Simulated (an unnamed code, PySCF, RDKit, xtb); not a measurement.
**Which structure has the formula C2H3F2I?**

Only the formula C2H3F2I is given. Aim: find the structure of lowest free energy at 400 K, then its properties.

Plan: many cheap relaxations first (GFN2-xTB), then density-functional screening, relaxation at PBE0-D3(BJ)/def2-SVP, vibrations and a final energy. The numbers are computed, not measured.

3 further runs of the same task are left out: 3 set aside as unsound or not needed.

### 1 Drawing up candidates

All bonding patterns within simple valence rules are listed by program: one Lewis structure each, at most two rings and one unusual centre or charged pair. O–O, O–halogen and N–halogen bonds and N–N–N chains are not drawn. That gives 3 candidates.

```
label       SMILES     spin
 c501  FC[C@H](F)I  singlet
 c576    CC(F)(F)I  singlet
 c638      FC(F)CI  singlet
```

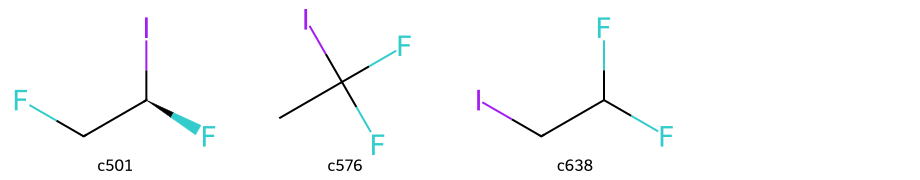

Structural formulas of the candidates.

Candidates are built by distance geometry, with a force field where one applies, in up to four conformers (letters a to d). 6 starts with atoms placed at random are added, to find patterns that the rules miss.

### 2 First filter: tight binding

All 12 starts are relaxed the same way. One of them, c122 (atoms placed at random), in full:

start.xyz reads:

```xyz
8
c122
C     -0.760720    -0.258260    -2.212160
C      0.293770    -1.182560    -1.748920
F     -1.639990     0.057160    -0.240990
F     -1.068670     1.458540    -1.079890
I      0.284180     0.851630    -0.060760
H      1.043540     0.105180    -1.915990
H     -1.443940    -0.484010    -1.528140
H     -0.267800     0.643620     1.475070
```

Started as:

```bash
$ xtb start.xyz --gfn 2 --opt
```

The log of the run, shortened:

```text
* xtb version 6.7.1
[...]
          :  # basis functions                  29          :
[...]
          :  # electrons                        32          :
[...]
          :  Hamiltonian                  GFN2-xTB          :
[...]
          :  net charge                          0          :
          :  unpaired electrons                  0          :
[...]
   *** convergence criteria satisfied after 17 iterations ***
[...]
   *** GEOMETRY OPTIMIZATION CONVERGED AFTER 39 ITERATIONS ***
[...]
   *** convergence criteria satisfied after 3 iterations ***
[...]
         ::                     SUMMARY                     ::
         :::::::::::::::::::::::::::::::::::::::::::::::::::::
         :: total energy             -18.922391160635 Eh    ::
         :: gradient norm              0.000408253862 Eh/a0 ::
         :: HOMO-LUMO gap              2.988447696247 eV    ::
         ::.................................................::
         :: SCC energy               -19.089804243969 Eh    ::
         :: -> isotropic ES            0.036382534985 Eh    ::
         :: -> anisotropic ES         -0.004571500925 Eh    ::
         :: -> anisotropic XC          0.006465997984 Eh    ::
         :: -> dispersion             -0.004791615196 Eh    ::
         :: repulsion energy           0.167413083334 Eh    ::
         :: add. restraining           0.000000000000 Eh    ::
         :: total charge               0.000000000000 e     ::
         :::::::::::::::::::::::::::::::::::::::::::::::::::::
[...]
        16        2.0000           -0.4276035             -11.6357 (HOMO)
        17                         -0.3177801              -8.6472 (LUMO)
[...]
     #   Z          covCN         q      C6AA      α(0)
     1   6 C        1.915    -0.053    32.522     9.210
     2   6 C        1.979    -0.075    33.088     9.289
     3   9 F        0.795    -0.241    11.665     4.035
     4   9 F        0.790    -0.272    12.003     4.093
     5  53 I        2.572     0.301   350.702    32.328
     6   1 H        0.928     0.087     1.909     2.161
     7   1 H        0.928     0.101     1.775     2.084
     8   1 H        0.911     0.151     1.386     1.842
[...]
     #   Z sym  total        # sym  WBO       # sym  WBO       # sym  WBO
 ---------------------------------------------------------------------------
     1   6 C    3.970 --     2 C    2.936     7 H    0.966
     2   6 C    3.975 --     1 C    2.936     6 H    0.963
     3   9 F    1.146 --     5 I    0.956     4 F    0.127
     4   9 F    1.135 --     5 I    0.973     3 F    0.127
     5  53 I    2.941 --     4 F    0.973     3 F    0.956     8 H    0.904
     6   1 H    0.992 --     2 C    0.963
     7   1 H    0.990 --     1 C    0.966
     8   1 H    0.977 --     5 I    0.904
 ---------------------------------------------------------------------------
[...]
molecular dipole:
                 x           y           z       tot (Debye)
 q only:        1.282      -0.520       0.909
   full:        0.836      -0.765       0.908       3.692
molecular quadrupole (traceless):
[...]
          | TOTAL ENERGY              -18.922391160635 Eh   |
          | GRADIENT NORM               0.000408253862 Eh/α |
          | HOMO-LUMO GAP               2.988447696247 eV   |
           -------------------------------------------------
[...]
```

### 3 Distinct minima at GFN2-xTB

12 of the 12 relaxations converged. 12 distinct structures remain:

```
label   start           SMILES after     spin  energy (kcal/mol)        note
c576a   drawn              CC(F)(F)I  singlet                0.0            
c638a   drawn                FC(F)CI  singlet                1.7            
c638b   drawn                FC(F)CI  singlet                3.8            
c501a   drawn            FC[C@H](F)I  singlet                7.3            
c501b   drawn            FC[C@H](F)I  singlet                7.9            
c501c   drawn            FC[C@H](F)I  singlet                9.8            
 c664  random              F/C=C/F.I  singlet               21.4  fell apart
 c548  random              F.F/C=C\I  singlet               36.1  fell apart
 c703  random              C=C(F)I.F  singlet               36.5  fell apart
 c148  random              F.F/C=C\I  singlet               36.5  fell apart
 c824  random               C#CF.F.I  singlet               64.6  fell apart
 c122  random  [CH][CH].[F][IH][F] ‡  singlet              103.1  fell apart
```

‡ marks the bonded skeleton alone, with all bonds drawn single: no Lewis structure was assigned that passes a check against the bond lengths.

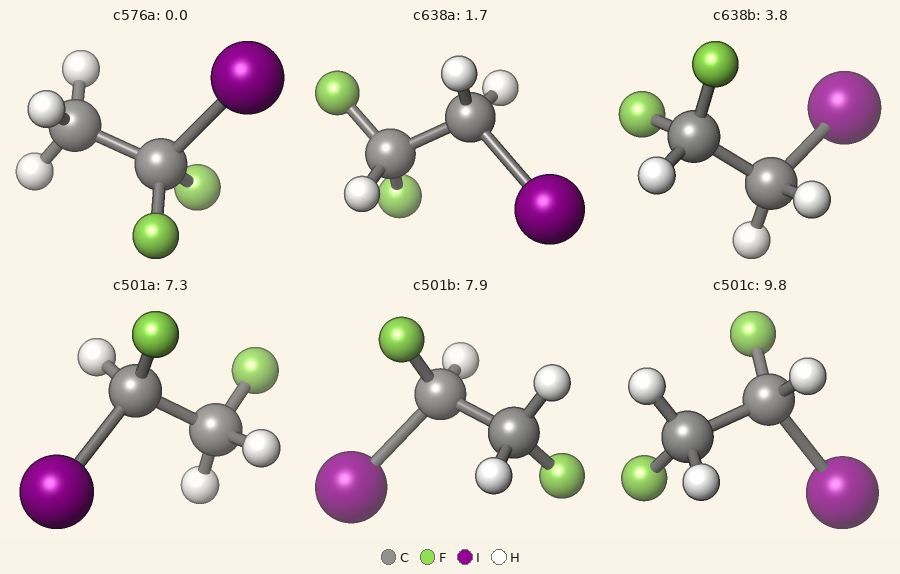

The 6 lowest minima that did not fall apart, with their GFN2-xTB energies in kcal/mol.

### 4 Second filter: single points

A choice of the minima (the low ones first, few conformers of a pattern, up to a cap) and the lowest that fell apart get a single point at r2SCAN-D4/def2-SVP on the tight-binding geometry, and one at HF/STO-3G for comparison. The lowest singlets are also tried as triplets at the same geometry (label ending in t). Within 25 kcal/mol but not screened, among others: c501c. The first, c576a:

input.yaml reads:

```yaml
crystal:
  periodic: [false, false, false]
  atoms:
    - {symbol: C, position_ang: [-0.490065, 0.731336, 0.482832]}
    - {symbol: C, position_ang: [-0.539164, -0.774239, 0.483944]}
    - {symbol: F, position_ang: [-1.353240, -1.242461, -0.476872]}
    - {symbol: F, position_ang: [-1.025408, -1.251642, 1.641752]}
    - {symbol: I, position_ang: [1.438579, -1.658787, 0.174209]}
    - {symbol: H, position_ang: [-1.498414, 1.115066, 0.640920]}
    - {symbol: H, position_ang: [-0.115072, 1.088049, -0.473272]}
    - {symbol: H, position_ang: [0.157288, 1.080579, 1.283354]}
basis:
  gaussian:
    orbitals: def2-SVP
scf:
  lower_state_search: off
hamiltonian:
  xc: {name: r2SCAN}
  dispersion: d4
```

Started as:

```bash
$ dft run input.yaml --threads 1 --pin off --max-ram 2610MiB --events-out events.jsonl --progress --plain --runs-dir runs
```

The log of the run, shortened:

```text
Warning: RAYON_NUM_THREADS=1 ignored (pool sized by the plan → 1); use --threads N
Functional definition: r2SCAN
  name "r2SCAN"
[...]
1102 factors; their error is unknown
[...]
mean field -15651.29994171 eV, -575.1746640259 hartree, gradient 4.2e-6 eV, S^2 0.000000; 0 other end points of the search recorded, 0 dependent functions left out
reference -15651.29994895 eV, -575.1746642920 hartree; 29, 29 occupied and 68, 68 virtual orbitals, 1102 factors
Total energy: -15651.33982244 eV, -575.1761296157 hartree
Checks for a lower state left out: stability, starts, cluster_reference, orbital_swaps, neighbouring_geometries, increment
```

It took 4.5 s on 1 thread of Intel Xeon at 2.50GHz (Skylake/Cascade Lake), shared host.

Relative energies in kcal/mol, each column from its lowest structure that stays in one piece:

```
 label       SMILES     spin  GFN2-xTB  HF/STO-3G  r2SCAN-D4/def2-SVP
 c576a    CC(F)(F)I  singlet       0.0        0.0                 0.0
 c638a      FC(F)CI  singlet       1.7        4.8                 3.0
 c638b      FC(F)CI  singlet       3.8        4.7                 3.1
 c501a  FC[C@H](F)I  singlet       7.3       13.1                14.9
 c501b  FC[C@H](F)I  singlet       7.9       13.6                15.7
  c664    F/C=C/F.I  singlet      21.4       56.8                38.9
c576at    CC(F)(F)I  triplet         –          –               100.1
c638at      FC(F)CI  triplet         –          –               104.9
```

### 5 Refinement at PBE0-D3(BJ)/def2-SVP

5 candidates are relaxed at PBE0-D3(BJ)/def2-SVP (chosen among the lowest in one piece). The first, c576a:

input.yaml reads:

```yaml
basis:
  gaussian: {orbitals: def2-SVP}
crystal:
  periodic: [false, false, false]
  atoms:
    - symbol: C
      position_ang: [-0.490065, 0.731336, 0.482832]
    - symbol: C
      position_ang: [-0.539164, -0.774239, 0.483944]
    - symbol: F
      position_ang: [-1.353240, -1.242461, -0.476872]
    - symbol: F
      position_ang: [-1.025408, -1.251642, 1.641752]
    - symbol: I
      position_ang: [1.438579, -1.658787, 0.174209]
    - symbol: H
      position_ang: [-1.498414, 1.115066, 0.640920]
    - symbol: H
      position_ang: [-0.115072, 1.088049, -0.473272]
    - symbol: H
      position_ang: [0.157288, 1.080579, 1.283354]
hamiltonian: {xc: {name: PBE0}, dispersion: d3bj}
scf: {lower_state_search: off}
relax: {f_tol: 0.003}
```

Started as:

```bash
$ dft run input.yaml --threads 1 --pin off --max-ram 2610MiB --events-out events.jsonl --progress --plain --runs-dir runs
```

The log of the run, shortened:

```text
Warning: RAYON_NUM_THREADS=1 ignored (pool sized by the plan → 1); use --threads N
[...]
Functional definition: PBE0
  name "PBE0"
[...]
1152 factors; integrals over basis functions are off by at most 2.8e-4 eV
[...]
mean field -15644.40803013 eV, -574.9213909466 hartree, gradient 1.2e-6 eV, S^2 0.000000; 0 other end points of the search recorded, 0 dependent functions left out
[...]
reference -15644.40805069 eV, -574.9213917024 hartree; 29, 29 occupied and 68, 68 virtual orbitals, 1152 factors
relax step   1: F+E_penalty+E_count = -15644.55375407 eV  Δ(F+E_penalty+E_count) = +0.000e0 eV  max|allowed force component| = 5.830e-1 eV/Å  Δτ_max = 0.0000 Å  (16 SCF iters, accepted)
[...]
relax step   5: F+E_penalty+E_count = -15644.56817910 eV  Δ(F+E_penalty+E_count) = -1.004e-5 eV  max|allowed force component| = 4.271e-3 eV/Å  Δτ_max = 0.0006 Å  (13 SCF iters, accepted)
[...]
Total energy: -15644.56820116 eV, -574.9272771233 hartree
Atom 0 at    -0.488060     0.723278     0.482481 Å, force     0.000612     0.000588    -0.000102 eV/Å
Atom 1 at    -0.548166    -0.774801     0.485344 Å, force    -0.000100    -0.000964     0.000035 eV/Å
Atom 2 at    -1.348686    -1.226659    -0.483305 Å, force     0.000680     0.000355     0.000355 eV/Å
Atom 3 at    -1.018940    -1.235826     1.646857 Å, force     0.000571     0.000327    -0.000497 eV/Å
Atom 4 at     1.440126    -1.663576     0.173727 Å, force    -0.000748     0.000475     0.000126 eV/Å
Atom 5 at    -1.511439     1.097459     0.642563 Å, force    -0.000681     0.000622     0.000079 eV/Å
Atom 6 at    -0.112313     1.087801    -0.481036 Å, force    -0.000161    -0.000621    -0.000100 eV/Å
Atom 7 at     0.161983     1.080225     1.290235 Å, force    -0.000171    -0.000782     0.000102 eV/Å
Dipole moment:    -0.010441     0.433232     0.003482 e Å
Checks for a lower state left out: stability, starts, cluster_reference, orbital_swaps, neighbouring_geometries, increment
```

Run time: 48 s. Hardware: 1 thread of Intel Xeon at 2.50GHz (Skylake/Cascade Lake), shared host.

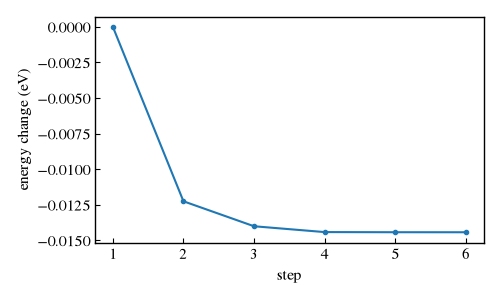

Energy along the run, all evaluated steps.

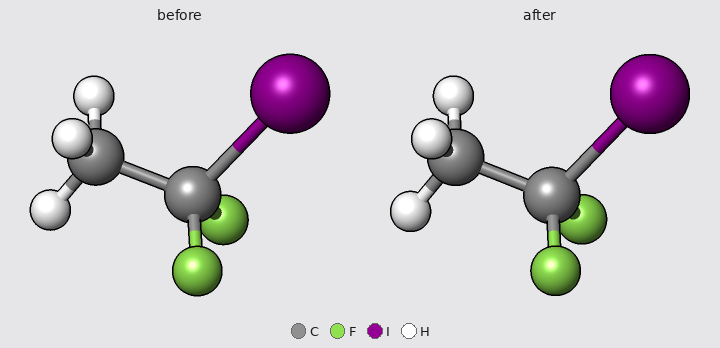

Before and after, at one scale.

After the run. Bond lengths: C1–C2 1.499 Å, C2–F3 1.335 Å, C2–F4 1.335 Å, C2–I5 2.200 Å, C1–H6 1.101 Å, C1–H7 1.097 Å, C1–H8 1.097 Å. Some angles: C1–C2–F3 111.1°, C1–C2–F4 111.1°, C1–C2–I5 111.5°, F3–C2–F4 107.6°, F3–C2–I5 107.6°, F4–C2–I5 107.6°, C2–C1–H6 107.6°, C2–C1–H7 110.3°, C2–C1–H8 110.3°, H6–C1–H7 109.5°.

### 6 After refinement

```
label     spin  r2SCAN-D4/def2-SVP (kcal/mol)  PBE0-D3(BJ)/def2-SVP, relaxed (kcal/mol)  time
c576a  singlet                            0.0                                       0.0  48 s
c638a  singlet                            3.0                                       1.1  56 s
c638b  singlet                            3.1                                       1.4  56 s
c501a  singlet                           14.9                                      13.0  77 s
c501b  singlet                           15.7                                      13.8  68 s
```

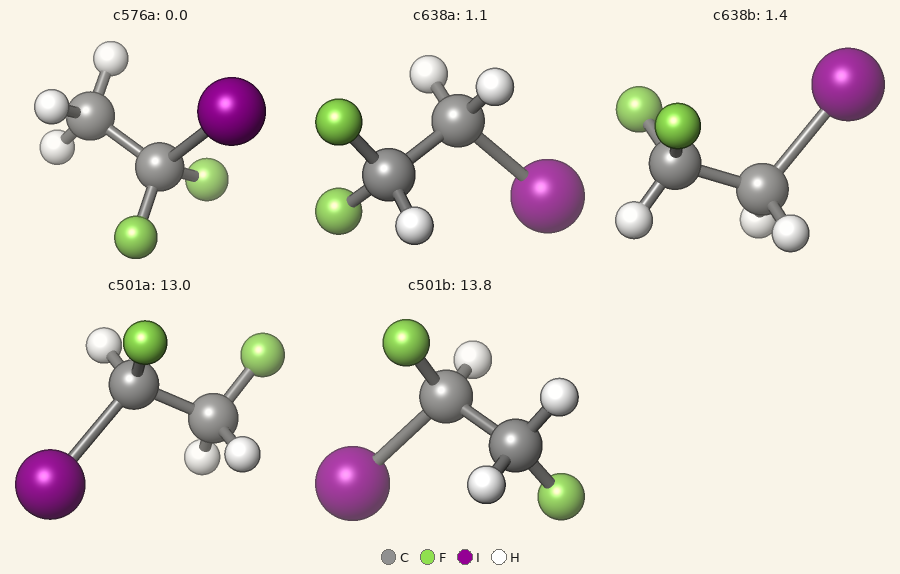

The relaxed structures, with energies at PBE0-D3(BJ)/def2-SVP in kcal/mol.

### 7 Are they minima? Harmonic frequencies

The lowest few in one piece go on as finalists (c501a, c501b drop out). Harmonic vibrations at PBE0-D3(BJ)/def2-SVP test each finalist and give the zero-point energy and the thermal terms. The first, c576a:

input.yaml reads:

```yaml
basis:
  gaussian:
    orbitals: def2-SVP
crystal:
  periodic: [false, false, false]
  atoms:
    - {symbol: C, position_ang: [-0.488060, 0.723278, 0.482481]}
    - {symbol: C, position_ang: [-0.548166, -0.774801, 0.485344]}
    - {symbol: F, position_ang: [-1.348686, -1.226659, -0.483305]}
    - {symbol: F, position_ang: [-1.018940, -1.235826, 1.646857]}
    - {symbol: I, position_ang: [1.440126, -1.663576, 0.173727]}
    - {symbol: H, position_ang: [-1.511439, 1.097459, 0.642563]}
    - {symbol: H, position_ang: [-0.112313, 1.087801, -0.481036]}
    - {symbol: H, position_ang: [0.161983, 1.080225, 1.290235]}
total_charge: 0
hamiltonian:
  xc: pbe0
  dispersion: d3bj
scf:
  lower_state_search: off
phonons: {}
```

Started as:

```bash
$ dft run input.yaml --threads 1 --pin off --max-ram 2610MiB --events-out events.jsonl --progress --plain --runs-dir runs
```

The log of the run, shortened:

```text
Warning: RAYON_NUM_THREADS=1 ignored (pool sized by the plan → 1); use --threads N
Functional definition: PBE0
  name "PBE0"
[...]
1153 factors; integrals over basis functions are off by at most 2.8e-4 eV
[...]
mean field -15644.42242178 eV, -574.9219198302 hartree, gradient 8.2e-7 eV, S^2 0.000000; 0 other end points of the search recorded, 0 dependent functions left out
[...]
reference -15644.42244235 eV, -574.9219205859 hartree; 29, 29 occupied and 68, 68 virtual orbitals, 1153 factors
[...]
1153 factors; integrals over basis functions are off by at most 2.9e-4 eV
mean field -15644.42223550 eV, -574.9219129844 hartree, gradient 2.2e-6 eV, S^2 0.000000; 0 other end points of the search recorded, 0 dependent functions left out
[...]
reference -15644.42225606 eV, -574.9219137400 hartree; 29, 29 occupied and 68, 68 virtual orbitals, 1153 factors
[...]
Atom 1 at    -0.548166    -0.774801     0.485344 Å, force    -0.000092    -0.000978     0.000037 eV/Å
Atom 2 at    -1.348686    -1.226659    -0.483305 Å, force     0.000678     0.000356     0.000351 eV/Å
Atom 3 at    -1.018940    -1.235826     1.646857 Å, force     0.000568     0.000328    -0.000491 eV/Å
Atom 4 at     1.440126    -1.663576     0.173727 Å, force    -0.000750     0.000477     0.000125 eV/Å
Atom 5 at    -1.511439     1.097459     0.642563 Å, force    -0.000687     0.000625     0.000083 eV/Å
Atom 6 at    -0.112313     1.087801    -0.481036 Å, force    -0.000160    -0.000621    -0.000102 eV/Å
Atom 7 at     0.161983     1.080225     1.290235 Å, force    -0.000176    -0.000784     0.000099 eV/Å
Dipole moment:    -0.010442     0.433233     0.003482 e Å
Vibrations: 249.47 250.04 267.50 283.20 406.00 533.39 635.53 915.70 988.31 1107.18 1259.63 1262.94 1400.80 1445.12 1447.91 3077.93 3187.62 3217.85 cm⁻¹, zero-point energy 1.359867 eV
Checks for a lower state left out: stability, starts, cluster_reference, orbital_swaps, neighbouring_geometries, increment
```

It took 6.1 min on 1 thread of Intel Xeon at 2.50GHz (Skylake/Cascade Lake), shared host.

### 8 Zero-point energy and free-energy terms

At 400 K and 1 atm, ideal gas, rigid rotor and harmonic oscillator:

```
label     SMILES     spin  point group  lowest mode (cm⁻¹)  zero-point (kcal/mol)  G − E (kcal/mol)
c576a  CC(F)(F)I  singlet           Cs                 249                   31.4               3.8
c638a    FC(F)CI  singlet           C1                  94                   32.2               3.6
c638b    FC(F)CI  singlet           Cs                  95                   32.2               4.2
```

Chiral structures get −RT ln 2 for their mirror image.

### 9 Last filter: a higher level

Each finalist gets a single point at CCSD(T)/def2-SVP + MP2/def2-TZVPP - MP2/def2-SVP.

c576a, CCSD(T)/def2-SVP:

input.yaml, as its differences from that of step 7:

```diff
@@ -1,4 +1 @@
-basis:
-  gaussian:
-    orbitals: def2-SVP
 crystal:
@@ -14,8 +11,7 @@
     - {symbol: H, position_ang: [0.161983, 1.080225, 1.290235]}
-total_charge: 0
-hamiltonian:
-  xc: pbe0
-  dispersion: d3bj
-scf:
-  lower_state_search: off
-phonons: {}
+basis:
+  gaussian:
+    orbitals: def2-SVP
+correlation:
+  method: ccsd_t
+  frozen_orbitals: {I: 4, F: 1, H: 0, C: 1}
```

Started as:

```bash
$ dft run input.yaml --threads 1 --pin off --max-ram 2610MiB --events-out events.jsonl --progress --plain --runs-dir runs
```

The log of the run, shortened:

```text
Warning: RAYON_NUM_THREADS=1 ignored (pool sized by the plan → 1); use --threads N
Functional definition: HF
  name "HF"
[...]
1042 factors; integrals over basis functions are off by at most 1.1e-3 eV
[...]
mean field -15586.19985480 eV, -572.7822799582 hartree, gradient 3.4e-6 eV, S^2 0.000000; 0 other end points of the search recorded, 0 dependent functions left out
8 core orbitals not correlated: weight in the atoms' cores, before any rotation towards them, 1.000 or more for the frozen orbitals, at most 0.000 for the correlated occupied ones
reference -15586.19985480 eV, -572.7822799582 hartree; 21, 21 occupied and 68, 68 virtual orbitals, 1042 factors
second order -20.88318561 eV of doubles, -0.00000000 eV of singles
cycle   1  -21.14725806 eV  change   -2.6e-1 eV  update   1.0e-1
[...]
cycle   9  -21.71731072 eV  change   -2.1e-5 eV  update   3.0e-5
perturbative correction -0.53356107 eV, -0.0196080077 hartree
Total energy: -15608.45072660 eV, -573.5999844145 hartree
```

Run time: 38 s. Hardware: 1 thread of Intel Xeon at 2.50GHz (Skylake/Cascade Lake), shared host.

### 10 c576a at MP2/def2-TZVPP

input.yaml, as its differences from that of step 9:

```diff
@@ -1 +1,3 @@
+basis:
+  gaussian: {orbitals: def2-TZVPP}
 crystal:
@@ -11,7 +13,2 @@
     - {symbol: H, position_ang: [0.161983, 1.080225, 1.290235]}
-basis:
-  gaussian:
-    orbitals: def2-SVP
-correlation:
-  method: ccsd_t
-  frozen_orbitals: {I: 4, F: 1, H: 0, C: 1}
+correlation: {method: mp2, frozen_orbitals: {I: 4, F: 1, H: 0, C: 1}}
```

Started as:

```bash
$ dft run input.yaml --threads 1 --pin off --max-ram 2610MiB --events-out events.jsonl --progress --plain --runs-dir runs
```

The log of the run:

```text
Warning: RAYON_NUM_THREADS=1 ignored (pool sized by the plan → 1); use --threads N
Functional definition: HF
  name "HF"
  exchange = exact_x
  correlation = 0
1516 factors; integrals over basis functions are off by at most 1.0e-3 eV
mean field evaluation 1: about -15592.2546 eV, gradient 3.9e1 eV
mean field evaluation 2: about -15592.4138 eV, gradient 3.9e1 eV
mean field evaluation 4: about -15595.6896 eV, gradient 4.5e0 eV
mean field evaluation 8: about -15595.7581 eV, gradient 3.5e-1 eV
mean field -15595.75876788 eV, -573.1335635348 hartree, gradient 2.9e-6 eV, S^2 0.000000; 0 other end points of the search recorded, 0 dependent functions left out
8 core orbitals not correlated: weight in the atoms' cores, before any rotation towards them, 1.000 or more for the frozen orbitals, at most 0.000 for the correlated occupied ones
reference -15595.75876788 eV, -573.1335635348 hartree; 21, 21 occupied and 187, 187 virtual orbitals, 1516 factors
second order -36.31045889 eV of doubles, -0.00000000 eV of singles
Total energy: -15632.06922678 eV, -574.4679482870 hartree
```

Wall time 23 s (1 thread of Intel Xeon at 2.50GHz (Skylake/Cascade Lake), shared host); peak memory 0.51 GiB.

### 11 c638a at CCSD(T)/def2-SVP

input.yaml reads:

```yaml
crystal:
  periodic: [false, false, false]
  atoms:
    - {symbol: C, position_ang: [0.584112, -0.199528, 0.965965]}
    - {symbol: C, position_ang: [-0.572620, -0.692886, 1.799313]}
    - {symbol: F, position_ang: [0.143598, 0.468994, -0.115077]}
    - {symbol: F, position_ang: [1.272214, -1.281402, 0.531835]}
    - {symbol: I, position_ang: [-1.701050, 0.909414, 2.662442]}
    - {symbol: H, position_ang: [1.275035, 0.453328, 1.527674]}
    - {symbol: H, position_ang: [-1.255135, -1.278222, 1.169765]}
    - {symbol: H, position_ang: [-0.204472, -1.309806, 2.627384]}
basis:
  gaussian:
    orbitals: def2-SVP
correlation:
  method: ccsd_t
  frozen_orbitals: {I: 4, F: 1, H: 0, C: 1}
```

Started as:

```bash
$ dft run input.yaml --threads 1 --pin off --max-ram 2610MiB --events-out events.jsonl --progress --plain --runs-dir runs
```

The log of the run, shortened:

```text
Warning: RAYON_NUM_THREADS=1 ignored (pool sized by the plan → 1); use --threads N
Functional definition: HF
  name "HF"
[...]
1041 factors; integrals over basis functions are off by at most 9.2e-4 eV
[...]
mean field -15586.37415354 eV, -572.7886853186 hartree, gradient 1.9e-6 eV, S^2 0.000000; 0 other end points of the search recorded, 0 dependent functions left out
8 core orbitals not correlated: weight in the atoms' cores, before any rotation towards them, 1.000 or more for the frozen orbitals, at most 0.000 for the correlated occupied ones
reference -15586.37415354 eV, -572.7886853186 hartree; 21, 21 occupied and 68, 68 virtual orbitals, 1041 factors
second order -20.70710145 eV of doubles, -0.00000000 eV of singles
cycle   1  -21.03197688 eV  change   -3.2e-1 eV  update   9.6e-2
[...]
cycle   9  -21.58615345 eV  change    2.4e-7 eV  update   2.3e-5
perturbative correction -0.50067641 eV, -0.0183995187 hartree
Total energy: -15608.46098339 eV, -573.6003613449 hartree
```

Wall time 38 s (1 thread of Intel Xeon at 2.50GHz (Skylake/Cascade Lake), shared host).

(Continued in part 2 of 2.)
